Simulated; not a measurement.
A series of calculations on CH$_{8}$N$_{2}$OSi

### Relaxation

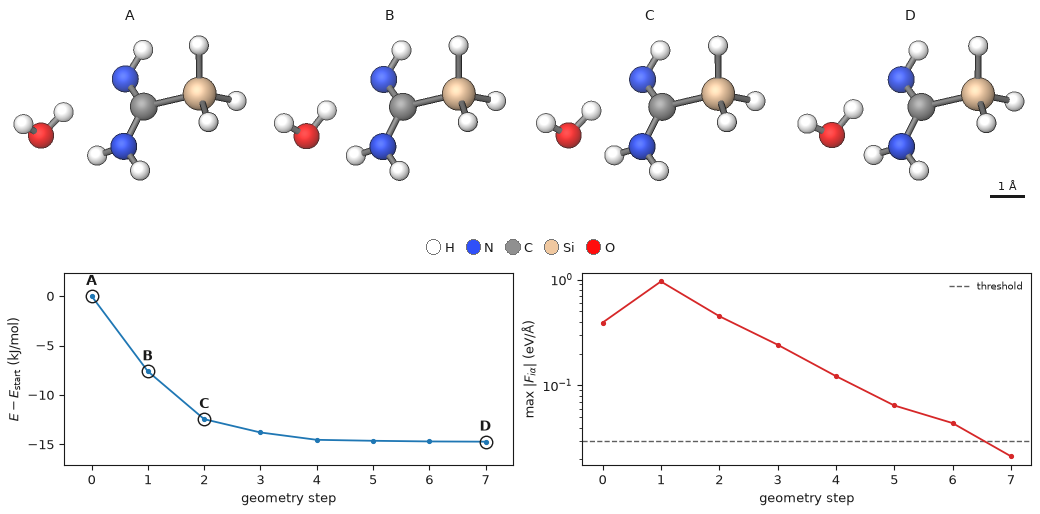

Frames of a relaxation of CH8N2OSi, marked on the history of the run. The picture is a ball-and-stick view, seen at a tilt.

The run was meant to prepare an end point of a later path (reaction) calculation, from a guessed geometry; whether the relaxed structure still is that end point isn't judged here.

Method: UKS PBE-D4/6-31G* in the program. (collinear spin; force threshold 0.03 eV/Å; at most 50 steps)

Describe the path.

Answer. Over 7 geometry steps the energy falls by 14.7 kJ/mol. Largest force component: 0.39 eV/Å at the start, 0.021 eV/Å at the end. An H atom moves most after the best rigid fit: 0.39 Å. Largest moves by element: H 0.39 Å, O 0.35 Å, N 0.12 Å, C 0.08 Å, Si 0.07 Å. Near-neighbour distances that change, for instance: H–O 0.980 → 1.007 Å, H–N 1.024 → 1.041 Å, C–N 1.301 → 1.308 Å, C–Si 1.911 → 1.917 Å. From step 0 to 1: the O atom moves most (0.20 Å), energy −7.61 kJ/mol. From step 1 to 2: an H atom moves most (0.19 Å), energy −4.83 kJ/mol. From step 2 to 7: the O atom moves most (0.11 Å), energy −2.27 kJ/mol.

| step | E − E(0), kJ/mol | largest force component, eV/Å |
| --- | --- | --- |
| 0 | 0.00 | 0.3917 |
| 1 | -7.61 | 0.9579 |
| 2 | -12.45 | 0.4508 |
| 3 | -13.79 | 0.2424 |
| 4 | -14.53 | 0.1225 |
| 5 | -14.63 | 0.0647 |
| 6 | -14.70 | 0.0441 |
| 7 | -14.72 | 0.0215 |

Limits of the set-up: the start holds two separate molecules, 2.2 Å apart at their closest, whose relative position is a soft coordinate.

### Relaxation

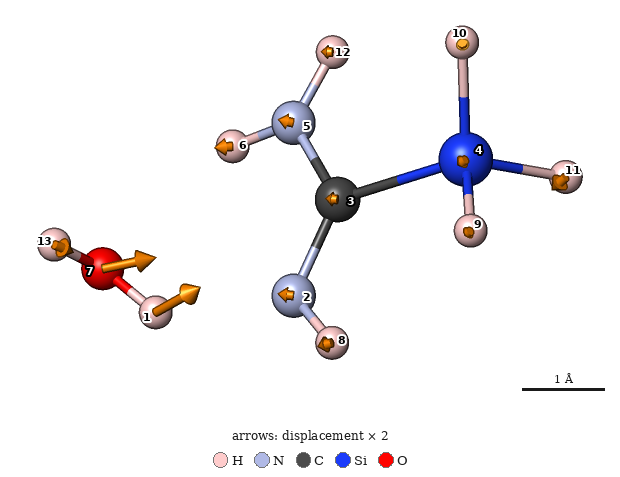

This is a relaxation of CH₈N₂OSi. The starting structure is drawn; orange arrows show the displacements, 2 times their true length. The two geometries are superimposed by the best rigid fit.

Style: ball-and-stick. Shown at a tilt.

The run was meant to prepare an end point of a later path (reaction) calculation, from a guessed geometry; whether the relaxed structure still is that end point isn't judged here.

Method: UKS PBE-D4/6-31G* in the program. Settings: collinear spin; force threshold 0.03 eV/Å; at most 50 steps.

Describe the change and its energy.

The atom that moves furthest after the best rigid fit is H1 (0.43 Å). Largest moves by element: H 0.43 Å, O 0.36 Å, N 0.10 Å, C 0.08 Å, Si 0.08 Å. Among the contacts that change: H1–O7 0.980 → 1.008 Å, N5–H6 1.024 → 1.041 Å, N2–C3 1.303 → 1.309 Å. Bond angles that change, for instance: C3–N5–H6 118.1° → 115.8°. After 8 accepted moves (9 points after the start) the energy has fallen by 14.6 kJ/mol. Largest force component: 0.42 eV/Å at the start, 0.017 eV/Å at the end. The line search rejected the trial step at point 7 of the run, counted from 0. Cost: 32 s on 4 threads of Arm Neoverse N1, with other jobs on the host, peak memory 0.19 GiB.

Limits of the set-up: the start holds two separate molecules, 2.3 Å apart at their closest, whose relative position is a soft coordinate.

### Path

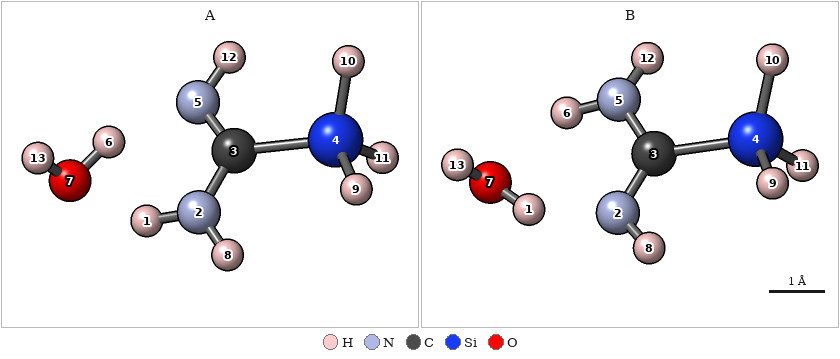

The two relaxed end points of a path for CH₈N₂OSi. The picture is a ball-and-stick view, seen at a tilt.

Method: UKS PBE-D4/6-31G* in the program.

Settings: 7 movable images; climbing image; force threshold 0.05 eV/Å; iteration limit 60.

Start:
```xyz
13

H     0.4075    1.1002    1.3702
N     0.1128    0.1179    1.1921
C    -0.0849   -0.2172   -0.1172
Si   -0.8891   -1.9179   -0.4883
N     0.2809    0.6213   -1.0526
H     0.7502    2.1887   -0.2370
O     0.9774    2.7184    0.5891
H    -0.3189   -0.4233    1.9340
H    -0.8095   -2.8356    0.6982
H    -0.1756   -2.5309   -1.6542
H    -2.3300   -1.7232   -0.8529
H     0.1258    0.2428   -1.9938
H     1.9535    2.6588    0.6125
```

End:
```xyz
13

H     0.5852    1.8750    1.2401
N     0.0312    0.1357    1.2445
C    -0.0885   -0.2473   -0.0011
Si   -0.8884   -1.9133   -0.5108
N     0.3643    0.5727   -0.9952
H     0.6396    1.5323   -0.7005
O     0.9465    2.6845    0.7609
H    -0.2957   -0.5818    1.9009
H    -0.7186   -2.8703    0.6290
H    -0.2547   -2.4745   -1.7515
H    -2.3524   -1.7180   -0.7732
H     0.1226    0.3923   -1.9641
H     1.9088    2.6127    0.9211
```

> Predict the minimum-energy path and its barrier.

The two ends have nearly the same energy, and the highest point, image 4, lies 11.7 kcal/mol above the start. Breaking: H1–N2 (1.04 → 1.23 at the top → 1.83 Å), H6–O7 (1.01 → 1.31 at the top → 1.89 Å). Forming: H1–O7 (1.89 → 1.31 at the top → 1.01 Å), N5–H6 (1.83 → 1.23 at the top → 1.04 Å). The band is converged.

Energies of the converged images:

```csv
image,path (Å),E (kcal/mol)
0,0.00,0.0
1,0.22,0.3
2,0.45,2.2
3,0.67,7.4
4,0.90,11.7
5,1.12,7.4
6,1.35,2.2
7,1.57,0.3
8,1.80,0.0
```

The geometry at the top of the path:

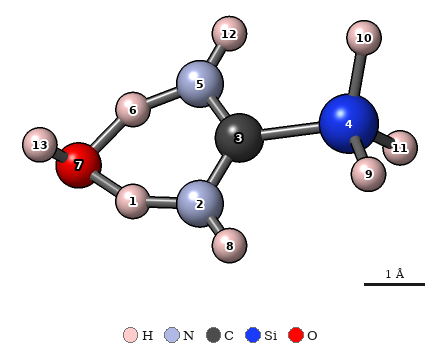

Cost: 2.6 min on 4 threads of Arm Neoverse N1, with other jobs on the host, peak memory 0.18 GiB.
